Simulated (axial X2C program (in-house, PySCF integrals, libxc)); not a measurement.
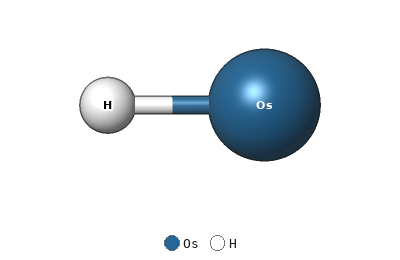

*The molecule at the reference distance of 1.649 Å.*

## Relativistic diatomic calculation for OsH⁻

- system: OsH⁻, single determinant with M_S = 1 and |Λ| = 0.
- method: PBE0, spin-free X2C-1e, Os dyall-acv3z, H dyall-av3z (cores contracted) (axial X2C program (in-house, PySCF integrals, libxc))

### The input
```
{"zs": [76, 1], "q": -1, "bas": ["dyall-acv3z", "dyall-av3z"], "levels": ["PBE0", "HF", "BHandHLYP"], "cc": true, "r0": 1.61, "thr": -2.0, "nmax": 90, "npts": 10, "nst": 2, "ntry": 6}
```

The line is the task of a batch: nuclear charges, charge, bases, the levels to run, a first guess of the distance and further settings. This report covers PBE0 without spin-orbit coupling. The log is that of the reference distance 1.649 Å.

The run was one of a batch that the task file lists, launched with:
```bash
python <driver script> task.json out
```

### Log
```
spin-free X2C-1e  PBE0
basis functions 213  fitting functions 1053  grid points 5070
iter        total energy     max residual
   1     -17251.315528123     2.08e+01
   2     -17255.868310074     7.20e-02
   3     -17247.267156818     5.43e-01
   4     -17255.954977019     4.42e-02
   5     -17256.032116533     3.41e-02
   6     -17256.043783560     2.96e-02
   7     -17256.073939324     6.52e-03
   8     -17256.075715538     2.06e-03
   9     -17256.076024595     7.52e-04
  10     -17256.076127894     3.73e-04
  11     -17256.076156624     2.19e-04
  12     -17256.076161663     3.24e-05
  13     -17256.076162159     1.66e-05
  14     -17256.076162249     6.75e-06
  15     -17256.076162256     3.25e-06
  16     -17256.076162257     1.44e-06
converged
one-electron -23735.81705606  Coulomb 6800.49289788  exact exchange -84.94482570  xc functional -260.19618264  nuclear repulsion 24.38900426
```

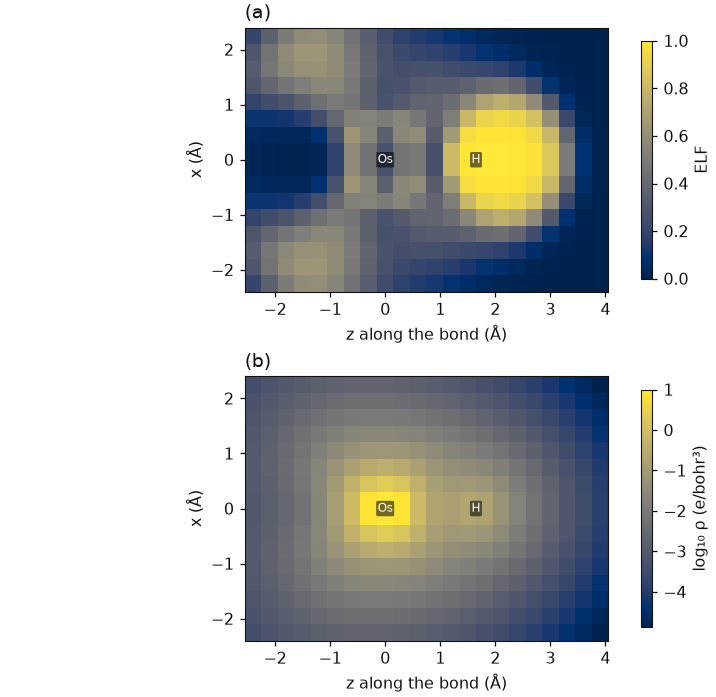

*(a) electron localisation function; (b) electron density on a logarithmic scale, in a plane that holds the axis, at 1.65 Å, on points 0.3 Å apart (one half computed, the other mirrored); the structure near the nuclei is finer than these points.*

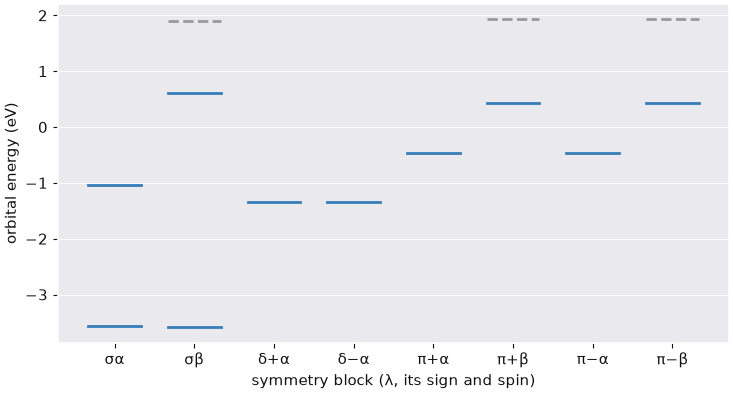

*Orbital energies near the frontier at 1.65 Å, filled (solid) and empty (dashed); a label such as π−α means λ = −1 and α spin.*

The highest filled orbital (σβ; 50 % Os s, 18 % Os p) lies at 0.61 eV, the lowest empty one (σβ; 96 % Os p, 3 % Os s) at 1.90 eV. A filled level above zero is held only by the finite basis .

### Outcome

- outcome: not converged in a step after the SCF shown
- largest ⟨S²⟩ along the curve: 2.26
- hardware: 1 thread of Intel Xeon @ 2.50GHz (Skylake/Cascade Lake), 128 GiB of memory available, shared host
- wall time: 1.6 s
- peak memory: 0.61 GiB

### What went wrong

The SCF whose log is shown converged, but a later step did not. The run therefore gave no full result. ⟨S²⟩ reaches 2.26 where a pure state of this multiplicity has 2.00, so the determinant is spin-contaminated.
